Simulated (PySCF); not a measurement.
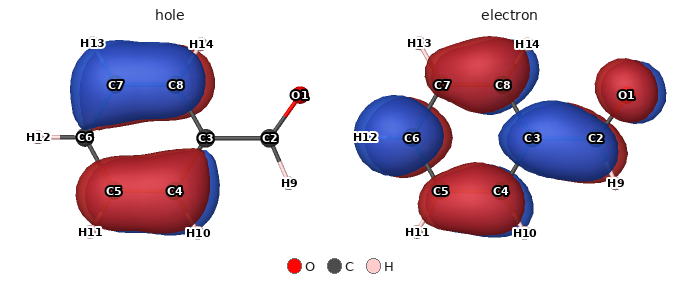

C7H6O, SMILES `O=Cc1ccccc1`. Leading natural transition orbital pair of T₃ (TDA triplet states); the surfaces enclose about 85 % of each orbital's density.

PySCF calculation, M06-2X/def2-SVP, gas phase; geometry: GFN2-xTB. No frequency check shows the geometry to be a minimum. Without diffuse functions Rydberg states are missing, so the states' numbers hold for this basis only.

Coordinates in Å:

```
O1      -2.8300   -0.3928    0.0000
C2      -1.9796    0.4604    0.0000
C3      -0.5324    0.2191    0.0000
C4       0.3638    1.2875    0.0000
C5       1.7247    1.0487    0.0000
C6       2.2005   -0.2540    0.0000
C7       1.3156   -1.3220    0.0000
C8      -0.0452   -1.0889    0.0000
H9      -2.2515    1.5357    0.0000
H10     -0.0137    2.3002    0.0000
H11      2.4193    1.8756    0.0000
H12      3.2651   -0.4370    0.0000
H13      1.6921   -2.3341    0.0000
H14     -0.7551   -1.9026    0.0000
```

Question: What kind of excitation is it, and where does it lie?

Answer: 4.55 eV (272 nm), spin-forbidden from the singlet ground state, π → π*; the leading pair carries 97 %; hole on C4 and C7 (23 % each), C8 (19 %) and C5 (17 %), electron on C6 (18 %), C3 (16 %) and C2 and C8 (12 % each); their centroids lie 0.7 Å apart. In canonical orbitals it is mainly HOMO−1 → LUMO (86 %). The HOMO–LUMO gap is 7.91 eV.

Timing: the PySCF run behind this (14 atoms in its input) took 6.6 min of wall time on one thread of Intel Xeon Platinum 8488C (Sapphire Rapids). The host was shared, so the time is rough.
